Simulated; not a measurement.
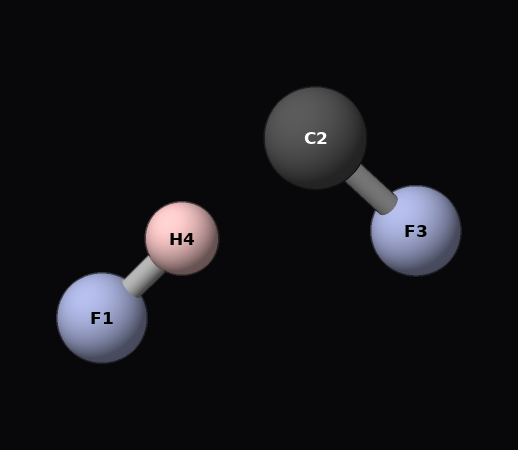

The questions are on Mulliken charges. Charge 0, doublet. Computed geometry: PBE-D4/def2-SVP optimisation. No frequency run is at hand to confirm it as a minimum. Method: UKS PBE-D4/def2-SVP.

**Which atom carries the highest charge (most positive or least negative)?**

H4 (0.23 e).

**And the lowest?**

F1 (−0.20 e).

Give the Mulliken charges atom by atom.

| atom | value (e) |
| --- | --- |
| F1 | −0.20 |
| C2 | −0.03 |
| F3 | 0.00 |
| H4 | 0.23 |

Mulliken values depend strongly on the basis set and can even reverse the polarity of a bond.

Time and hardware: the run behind this (4 atoms in its input) took 17 s (wall time) on 2 threads of Arm Neoverse V2. The host was shared, and the program was a development build.
